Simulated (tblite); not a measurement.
C₁₆H₁₉OP: geometry relaxation (part 1 of 3)

System: C₁₆H₁₉OP (tert-butyldiphenylphosphine oxide), SMILES CC(C)(C)P(=O)(c1ccccc1)c1ccccc1.
Method: GFN2-xTB geometry optimisation, gas phase (tblite 0.8.0).

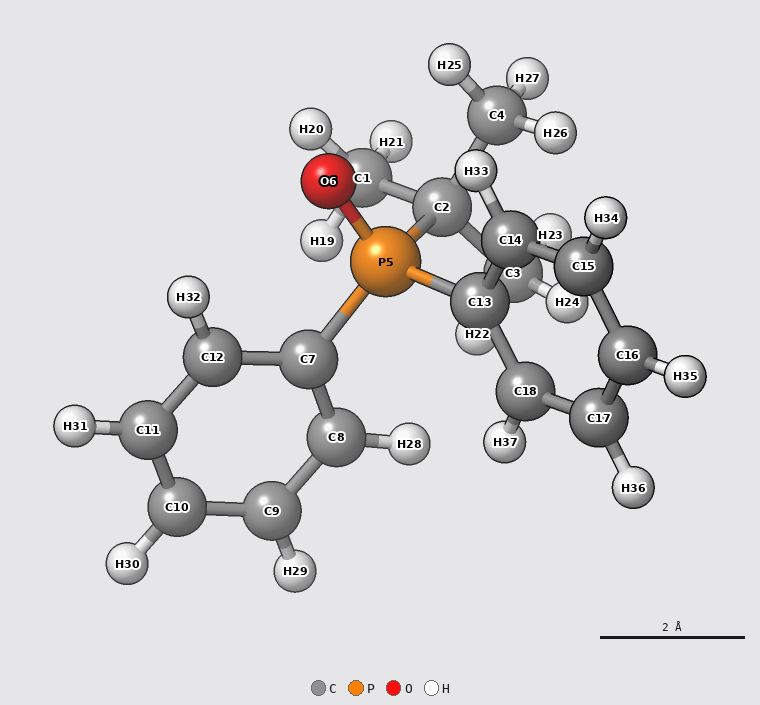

**Figure 1.** The structure as given in the input (ball-and-stick view, seen at a tilt; atoms are numbered from 1 in the order of the input).

**Input file**
```
{"job": {"kind": "relax", "xc": "GFN2-xTB", "basis": "xTB"}, "charge": 0, "multiplicity": 1}
C     -0.327400     2.956400     0.035400
C      0.597100     1.790600    -0.334200
C      0.481100     1.497400    -1.826900
C      2.053400     2.230700    -0.055200
P      0.192500     0.312500     0.777100
O      0.539500     0.755000     2.184400
C     -1.552900    -0.095200     0.646000
C     -2.218200    -0.346500    -0.553200
C     -3.583000    -0.659100    -0.570900
C     -4.307100    -0.719400     0.621500
C     -3.662000    -0.475100     1.825600
C     -2.300700    -0.169100     1.839900
C      1.216300    -1.070700     0.269000
C      2.425700    -1.296200     0.952200
C      3.268600    -2.343800     0.608400
C      2.923900    -3.200600    -0.429300
C      1.734200    -2.998900    -1.126000
C      0.885300    -1.948400    -0.779300
H     -1.378900     2.707300    -0.161100
H     -0.252300     3.204500     1.104000
H     -0.090700     3.862300    -0.536000
H     -0.563100     1.347700    -2.127500
H      0.853800     2.345600    -2.416100
H      1.043600     0.609500    -2.117100
H      2.203200     2.457400     1.012300
H      2.754700     1.433400    -0.313800
H      2.320900     3.122700    -0.624400
H     -1.700000    -0.320000    -1.502400
H     -4.087500    -0.850600    -1.517100
H     -5.363100    -0.957700     0.610300
H     -4.209400    -0.520300     2.761100
H     -1.809800     0.024400     2.794800
H      2.699300    -0.640100     1.778400
H      4.197800    -2.505500     1.161400
H      3.582900    -4.022800    -0.709000
H      1.460500    -3.669300    -1.940600
H     -0.035200    -1.826300    -1.341000
```

The first line tells a small driver script what to run in tblite; the rest is the geometry in Å.

Run as:
```bash
OMP_NUM_THREADS=4 python <driver script> task.json out
```

**Output**
```
step      E/eV     max force
  0   -1375.95734    3.824
  1   -1376.10200    2.431
  2   -1376.15842    0.367
  3   -1376.17168    0.269
  4   -1376.18155    0.158
  5   -1376.18685    0.191
  6   -1376.19494    0.175
  7   -1376.19979    0.144
  8   -1376.20468    0.137
  9   -1376.21009    0.141
 10   -1376.21573    0.176
 11   -1376.22000    0.147
 12   -1376.22336    0.085
 13   -1376.22650    0.101
 14   -1376.22910    0.098
 15   -1376.23054    0.069
 16   -1376.23130    0.050
 17   -1376.23200    0.065
 18   -1376.23271    0.076
 19   -1376.23319    0.051
 20   -1376.23345    0.028
 21   -1376.23366    0.030
 22   -1376.23394    0.049
 23   -1376.23425    0.054
 24   -1376.23447    0.035
 25   -1376.23463    0.028
 26   -1376.23476    0.030
 27   -1376.23488    0.025
 28   -1376.23497    0.017
```

**Trajectory as extended XYZ (Å, eV, eV/Å), 22 of the 24 frames kept, from step=0 to step=28**
```
37
Properties=species:S:1:pos:R:3:forces:R:3 step=0 energy=-1375.95734
C    -0.3274    2.9564    0.0354   -0.4040  -0.0500   0.3130
C     0.5971    1.7906   -0.3342    0.4030   0.5850  -0.4690
C     0.4811    1.4974   -1.8269   -0.3520  -0.0170  -0.3640
C     2.0534    2.2307   -0.0552   -0.0710  -0.3890   0.5550
P     0.1925    0.3125    0.7771    1.1980   2.2980   2.8120
O     0.5395    0.7550    2.1844   -0.6100  -0.9650  -1.9690
C    -1.5529   -0.0952    0.6460   -1.2570  -0.4060   0.2220
C    -2.2182   -0.3465   -0.5532   -0.6300  -0.2310  -0.0590
C    -3.5830   -0.6591   -0.5709    0.2160   0.1190   0.3450
C    -4.3071   -0.7194    0.6215    0.3470   0.0440  -0.2850
C    -3.6620   -0.4751    1.8256    0.5100   0.1100  -0.1100
C    -2.3007   -0.1691    1.8399    0.0680   0.0360  -0.1910
C     1.2163   -1.0707    0.2690    0.7660  -1.2740  -0.6430
C     2.4257   -1.2962    0.9522   -0.2850   0.2230   0.0290
C     3.2686   -2.3438    0.6084   -0.0190  -0.0340   0.0310
C     2.9239   -3.2006   -0.4293   -0.1010   0.0050  -0.1750
C     1.7342   -2.9989   -1.1260   -0.0160   0.1790   0.2060
C     0.8853   -1.9484   -0.7793    0.2690   0.0060   0.1380
H    -1.3789    2.7073   -0.1611    0.2130  -0.0240   0.0040
H    -0.2523    3.2045    1.1040    0.0950  -0.1980  -0.3210
H    -0.0907    3.8623   -0.5360    0.0760  -0.3110   0.0800
H    -0.5631    1.3477   -2.1275    0.2090   0.0530   0.1240
H     0.8538    2.3456   -2.4161   -0.0130  -0.1840   0.2150
H     1.0436    0.6095   -2.1171    0.0530   0.0520   0.0950
H     2.2032    2.4574    1.0123   -0.2100  -0.1190  -0.3650
H     2.7547    1.4334   -0.3138   -0.0880   0.0320  -0.0430
H     2.3209    3.1227   -0.6244   -0.1900  -0.1330  -0.0010
H    -1.7000   -0.3200   -1.5024    0.0330   0.0410   0.1210
H    -4.0875   -0.8506   -1.5171    0.1960   0.0590   0.2500
H    -5.3631   -0.9577    0.6103    0.1030   0.0210  -0.0420
H    -4.2094   -0.5203    2.7611    0.0910   0.0050  -0.1590
H    -1.8098    0.0244    2.7948   -0.0130  -0.0330  -0.4090
H     2.6993   -0.6401    1.7784   -0.2090  -0.1140  -0.2530
H     4.1978   -2.5055    1.1614   -0.3710   0.1100  -0.2130
H     3.5829   -4.0228   -0.7090   -0.2030   0.2440   0.1080
H     1.4605   -3.6693   -1.9406    0.0680   0.2120   0.2410
H    -0.0352   -1.8263   -1.3410    0.1280   0.0500   0.1820
37
Properties=species:S:1:pos:R:3:forces:R:3 step=1 energy=-1376.10200
C    -0.3332    2.9556    0.0398   -0.0420  -0.0200  -0.0270
C     0.6028    1.7989   -0.3409    0.1110   0.3430  -0.1540
C     0.4760    1.4972   -1.8321   -0.0210  -0.0440  -0.0790
C     2.0524    2.2251   -0.0472   -0.0210  -0.0690  -0.0290
P     0.2096    0.3453    0.8173   -0.3300  -0.1600  -2.2370
O     0.5308    0.7412    2.1563    0.4870   0.4510   2.3390
C    -1.5709   -0.1010    0.6491   -0.0500  -0.0360  -0.0260
C    -2.2272   -0.3498   -0.5541   -0.0550  -0.0890  -0.0530
C    -3.5799   -0.6574   -0.5660   -0.1450  -0.0280  -0.1060
C    -4.3022   -0.7187    0.6174    0.1250   0.0370   0.1830
C    -3.6547   -0.4736    1.8240    0.0250  -0.0110  -0.1010
C    -2.2997   -0.1686    1.8372   -0.0560   0.0160   0.0540
C     1.2273   -1.0889    0.2598    0.0700   0.0920   0.0780
C     2.4216   -1.2930    0.9526    0.1490  -0.2620  -0.0950
C     3.2683   -2.3442    0.6088   -0.2230   0.0580  -0.0510
C     2.9224   -3.2005   -0.4318   -0.0410   0.1680   0.0460
C     1.7340   -2.9963   -1.1231    0.0400  -0.0300   0.0400
C     0.8892   -1.9483   -0.7773   -0.0100  -0.1910  -0.2460
H    -1.3759    2.7070   -0.1611    0.0190  -0.0860  -0.0170
H    -0.2509    3.2017    1.0994    0.0860  -0.1340  -0.0620
H    -0.0896    3.8579   -0.5348    0.0230  -0.2430   0.0970
H    -0.5601    1.3484   -2.1257   -0.0310   0.0130   0.0590
H     0.8536    2.3430   -2.4131    0.0100  -0.0850   0.0970
H     1.0444    0.6102   -2.1157    0.0150   0.0580   0.0870
H     2.2002    2.4557    1.0071   -0.1620  -0.0630  -0.0130
H     2.7534    1.4339   -0.3144   -0.0520  -0.0430  -0.0310
H     2.3182    3.1208   -0.6244   -0.1610  -0.2380   0.1100
H    -1.6995   -0.3194   -1.5007   -0.0250   0.0330   0.1930
H    -4.0847   -0.8498   -1.5136    0.1820   0.0600   0.2590
H    -5.3616   -0.9574    0.6097    0.2100   0.0480  -0.0420
H    -4.2081   -0.5202    2.7588    0.1290   0.0100  -0.2090
H    -1.8100    0.0239    2.7890    0.0420  -0.0060  -0.2960
H     2.6963   -0.6417    1.7748   -0.1850   0.0020  -0.1270
H     4.1925   -2.5039    1.1584   -0.2020   0.0700  -0.1180
H     3.5800   -4.0193   -0.7074   -0.1270   0.1400   0.0590
H     1.4615   -3.6662   -1.9371    0.0490   0.1840   0.2050
H    -0.0334   -1.8256   -1.3384    0.1670   0.0560   0.2110
37
Properties=species:S:1:pos:R:3:forces:R:3 step=2 energy=-1376.15842
C    -0.3345    2.9553    0.0402    0.0150  -0.0310  -0.0560
C     0.6048    1.8037   -0.3435    0.0330   0.2520  -0.1480
C     0.4751    1.4967   -1.8336    0.0280  -0.0060  -0.0190
C     2.0520    2.2236   -0.0464   -0.0040  -0.0300  -0.0810
P     0.2087    0.3485    0.8001    0.1440   0.2910   0.1710
O     0.5346    0.7438    2.1762   -0.0340  -0.1530   0.0750
C    -1.5741   -0.1022    0.6493    0.0530   0.0050  -0.1070
C    -2.2291   -0.3512   -0.5547   -0.0350  -0.0670   0.0040
C    -3.5809   -0.6575   -0.5663   -0.0860  -0.0170  -0.0140
C    -4.3001   -0.7183    0.6187    0.0530   0.0140   0.0890
C    -3.6533   -0.4735    1.8227   -0.0040  -0.0140  -0.0300
C    -2.3002   -0.1683    1.8373   -0.0170   0.0130   0.0020
C     1.2296   -1.0907    0.2593   -0.0170   0.1210  -0.0290
C     2.4225   -1.2953    0.9517    0.0560  -0.1110  -0.0340
C     3.2660   -2.3437    0.6084   -0.1090  -0.0230  -0.0450
C     2.9218   -3.1988   -0.4317   -0.0240   0.1180   0.0320
C     1.7344   -2.9963   -1.1222    0.0340  -0.0450   0.0180
C     0.8896   -1.9503   -0.7796    0.0440  -0.0770  -0.0890
H    -1.3752    2.7061   -0.1612   -0.0240  -0.0980  -0.0210
H    -0.2498    3.1999    1.0981    0.0800  -0.1270  -0.0100
H    -0.0892    3.8547   -0.5337    0.0200  -0.1640   0.0620
H    -0.5600    1.3487   -2.1249   -0.0780   0.0040   0.0400
H     0.8537    2.3417   -2.4116    0.0200  -0.0460   0.0390
H     1.0447    0.6109   -2.1146    0.0230   0.0280   0.0740
H     2.1981    2.4548    1.0062   -0.1550  -0.0650   0.0400
H     2.7527    1.4335   -0.3149   -0.0410  -0.0660  -0.0270
H     2.3161    3.1180   -0.6233   -0.1250  -0.1870   0.0860
H    -1.6997   -0.3190   -1.4984   -0.0100   0.0280   0.1380
H    -4.0824   -0.8490   -1.5104    0.0990   0.0320   0.1390
H    -5.3593   -0.9569    0.6092    0.1920   0.0460  -0.0290
H    -4.2066   -0.5201    2.7563    0.1090   0.0090  -0.1720
H    -1.8096    0.0238    2.7851    0.0820   0.0130  -0.2110
H     2.6940   -0.6419    1.7729   -0.1730   0.0030  -0.1180
H     4.1896   -2.5030    1.1567   -0.1660   0.0600  -0.0950
H     3.5782   -4.0173   -0.7066   -0.1020   0.1160   0.0490
H     1.4622   -3.6639   -1.9345    0.0350   0.1180   0.1360
H    -0.0314   -1.8249   -1.3359    0.0820   0.0550   0.1410
37
Properties=species:S:1:pos:R:3:forces:R:3 step=3 energy=-1376.17168
C    -0.3348    2.9547    0.0396   -0.0010  -0.0420  -0.0280
C     0.6060    1.8091   -0.3467    0.0010   0.0850  -0.0650
C     0.4751    1.4965   -1.8345   -0.0090   0.0080   0.0050
C     2.0518    2.2225   -0.0471   -0.0120  -0.0430  -0.0190
P     0.2114    0.3551    0.8003    0.0830   0.1400   0.2150
O     0.5346    0.7415    2.1810   -0.0430  -0.1350  -0.0380
C    -1.5746   -0.1026    0.6478    0.0980   0.0430  -0.0340
C    -2.2305   -0.3527   -0.5549   -0.0280  -0.0460   0.0380
C    -3.5824   -0.6577   -0.5664    0.0130   0.0040   0.0980
C    -4.2986   -0.7179    0.6203    0.0370   0.0020  -0.0220
C    -3.6528   -0.4736    1.8219    0.0600   0.0020  -0.0040
C    -2.3005   -0.1680    1.8373    0.0220   0.0060  -0.1310
C     1.2303   -1.0898    0.2583   -0.0200   0.1000  -0.0660
C     2.4235   -1.2974    0.9509   -0.1010   0.0190  -0.0410
C     3.2637   -2.3440    0.6076   -0.0230  -0.0310  -0.0010
C     2.9212   -3.1965   -0.4312   -0.0160   0.0280  -0.0220
C     1.7350   -2.9969   -1.1216    0.0140   0.0060   0.0380
C     0.8906   -1.9519   -0.7814    0.0740   0.0550   0.0590
H    -1.3753    2.7043   -0.1616   -0.0190  -0.0970  -0.0190
H    -0.2483    3.1974    1.0975    0.0720  -0.1210   0.0030
H    -0.0888    3.8512   -0.5324    0.0200  -0.0610   0.0160
H    -0.5611    1.3488   -2.1240   -0.0540   0.0030   0.0380
H     0.8540    2.3406   -2.4105    0.0300  -0.0110  -0.0100
H     1.0451    0.6116   -2.1131    0.0310   0.0010   0.0650
H     2.1950    2.4535    1.0064   -0.1450  -0.0710   0.0270
H     2.7518    1.4324   -0.3154   -0.0380  -0.0770  -0.0260
H     2.3135    3.1144   -0.6217   -0.0660  -0.0820   0.0280
H    -1.6999   -0.3184   -1.4956    0.0080   0.0210   0.0730
H    -4.0802   -0.8483   -1.5073    0.0180   0.0050   0.0200
H    -5.3556   -0.9561    0.6086    0.1160   0.0310  -0.0150
H    -4.2045   -0.5199    2.7529    0.0570   0.0040  -0.0840
H    -1.8082    0.0239    2.7806    0.1120   0.0300  -0.1180
H     2.6906   -0.6420    1.7705   -0.1410   0.0120  -0.0830
H     4.1862   -2.5017    1.1547   -0.1070   0.0420  -0.0620
H     3.5761   -4.0149   -0.7056   -0.0680   0.0860   0.0390
H     1.4629   -3.6614   -1.9316    0.0150   0.0350   0.0490
H    -0.0295   -1.8239   -1.3330    0.0110   0.0490   0.0770
37
Properties=species:S:1:pos:R:3:forces:R:3 step=4 energy=-1376.18155
C    -0.3354    2.9532    0.0387   -0.0150  -0.0360   0.0020
C     0.6072    1.8153   -0.3507   -0.0380  -0.1190   0.0470
C     0.4745    1.4965   -1.8353   -0.0240   0.0100   0.0120
C     2.0513    2.2204   -0.0477   -0.0220  -0.0510   0.0240
P     0.2149    0.3632    0.8023   -0.0040  -0.0510   0.1390
O     0.5343    0.7373    2.1870   -0.0270  -0.0820  -0.0710
C    -1.5733   -0.1021    0.6463    0.1240   0.0650  -0.0580
C    -2.2325   -0.3551   -0.5541    0.1030   0.0120   0.0670
C    -3.5830   -0.6577   -0.5638    0.0570  -0.0080  -0.0030
C    -4.2964   -0.7175    0.6207    0.0150   0.0020   0.0310
C    -3.6505   -0.4735    1.8211    0.0600  -0.0010  -0.0500
C    -2.3001   -0.1677    1.8337    0.1040   0.0250  -0.0730
C     1.2309   -1.0875    0.2559   -0.0430   0.1500  -0.0280
C     2.4214   -1.2984    0.9492   -0.0940   0.0430  -0.0380
C     3.2614   -2.3448    0.6071   -0.0840   0.0520   0.0050
C     2.9203   -3.1943   -0.4316    0.0050  -0.0030  -0.0030
C     1.7358   -2.9969   -1.1201   -0.0400   0.0600   0.0270
C     0.8932   -1.9517   -0.7812   -0.0060   0.1060   0.0530
H    -1.3757    2.7006   -0.1623   -0.0060  -0.0870  -0.0140
H    -0.2453    3.1924    1.0969    0.0530  -0.1090   0.0150
H    -0.0879    3.8471   -0.5310    0.0090   0.0420  -0.0260
H    -0.5630    1.3490   -2.1223   -0.0240   0.0020   0.0310
H     0.8550    2.3394   -2.4099    0.0290   0.0120  -0.0530
H     1.0462    0.6121   -2.1104    0.0210  -0.0130   0.0550
H     2.1891    2.4507    1.0069   -0.1210  -0.0750   0.0230
H     2.7502    1.4297   -0.3165   -0.0390  -0.0790  -0.0170
H     2.3100    3.1097   -0.6199    0.0060   0.0290  -0.0280
H    -1.6998   -0.3175   -1.4918    0.0110   0.0090   0.0080
H    -4.0781   -0.8476   -1.5045   -0.0200  -0.0070  -0.0240
H    -5.3501   -0.9547    0.6078    0.0040   0.0070  -0.0030
H    -4.2016   -0.5197    2.7484    0.0110   0.0010   0.0210
H    -1.8044    0.0248    2.7743    0.1080   0.0360  -0.0760
H     2.6846   -0.6418    1.7666   -0.1010   0.0380  -0.0260
H     4.1808   -2.4998    1.1516    0.0100   0.0150   0.0140
H     3.5728   -4.0109   -0.7038    0.0050   0.0010   0.0060
H     1.4638   -3.6586   -1.9282   -0.0120  -0.0330  -0.0260
H    -0.0279   -1.8219   -1.3288   -0.0150   0.0370   0.0370
37
Properties=species:S:1:pos:R:3:forces:R:3 step=5 energy=-1376.18685
C    -0.3358    2.9519    0.0382   -0.0120  -0.0270   0.0090
C     0.6071    1.8163   -0.3519   -0.0450  -0.1690   0.0770
C     0.4740    1.4966   -1.8354   -0.0180   0.0010   0.0080
C     2.0507    2.2185   -0.0477   -0.0280  -0.0420   0.0240
P     0.2163    0.3660    0.8047   -0.0410  -0.1050   0.0160
O     0.5339    0.7340    2.1897   -0.0040  -0.0380  -0.0050
C    -1.5704   -0.1007    0.6443    0.1010   0.0610   0.0190
C    -2.2314   -0.3560   -0.5526    0.0690   0.0160  -0.0060
C    -3.5825   -0.6579   -0.5631    0.1000  -0.0010   0.0170
C    -4.2950   -0.7173    0.6218    0.0180  -0.0050  -0.0560
C    -3.6485   -0.4736    1.8196    0.1010   0.0170   0.0190
C    -2.2981   -0.1670    1.8311    0.1000   0.0230  -0.0710
C     1.2303   -1.0833    0.2544   -0.0340   0.1030  -0.0300
C     2.4192   -1.2985    0.9477   -0.1020   0.1040  -0.0050
C     3.2585   -2.3441    0.6068   -0.0210   0.0460   0.0280
C     2.9200   -3.1930   -0.4317   -0.0240  -0.0060  -0.0110
C     1.7354   -2.9960   -1.1189   -0.0500   0.0620   0.0070
C     0.8942   -1.9500   -0.7806   -0.0360   0.1200   0.0450
H    -1.3760    2.6972   -0.1630    0.0050  -0.0730  -0.0080
H    -0.2429    3.1880    1.0968    0.0360  -0.0960   0.0150
H    -0.0873    3.8456   -0.5307   -0.0050   0.0560  -0.0240
H    -0.5644    1.3492   -2.1209   -0.0030   0.0010   0.0230
H     0.8560    2.3390   -2.4105    0.0160   0.0050  -0.0510
H     1.0471    0.6121   -2.1080    0.0060  -0.0120   0.0450
H     2.1841    2.4481    1.0076   -0.0980  -0.0750   0.0190
H     2.7487    1.4270   -0.3173   -0.0410  -0.0670  -0.0070
H     2.3083    3.1078   -0.6194    0.0290   0.0450  -0.0290
H    -1.6996   -0.3168   -1.4896    0.0230   0.0030  -0.0310
H    -4.0772   -0.8474   -1.5032   -0.0270  -0.0120  -0.0420
H    -5.3473   -0.9539    0.6073   -0.0470  -0.0030   0.0080
H    -4.1998   -0.5195    2.7465    0.0150   0.0030   0.0390
H    -1.8008    0.0258    2.7696    0.1090   0.0410  -0.0370
H     2.6798   -0.6410    1.7642   -0.0760   0.0450   0.0020
H     4.1784   -2.4985    1.1504    0.0130   0.0170   0.0260
H     3.5713   -4.0090   -0.7028    0.0360  -0.0330  -0.0060
H     1.4641   -3.6577   -1.9269   -0.0230  -0.0360  -0.0330
H    -0.0271   -1.8202   -1.3261   -0.0420   0.0330   0.0070
```

The GFN2-xTB geometry optimisation behind this (37 atoms in its input) needed 0.49 s (wall time) on 4 threads of Arm Neoverse V1, with a peak memory of 0.18 GiB. The host was shared with other jobs.
